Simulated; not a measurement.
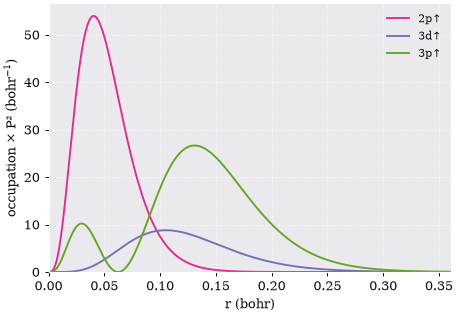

System: the Np⁷⁶⁺ ion, configuration [Ne] 3s2 3p4 3d1 (high spin). The calculation used the in-house radial solver at this level: scalar-relativistic Kohn-Sham, r2SCAN, spin-polarised, spherical densities, finite nucleus.

The plot shows the radial probability densities P² of 2p up, 3p up and 3d up, each times its occupation.

> Read the plot.

2p up: outer maximum at 0.0405 bohr, ⟨r⟩ = 0.0521 bohr, 0 nodes, eigenvalue −25.18 keV; 3d up: outer maximum at 0.105 bohr, ⟨r⟩ = 0.124 bohr, 0 nodes, eigenvalue −9603 eV; 3p up: outer maximum at 0.131 bohr, ⟨r⟩ = 0.139 bohr, 1 node, eigenvalue −10.38 keV.

Cost: the run behind this took 0.14 s of wall time on one thread (processor not recorded).
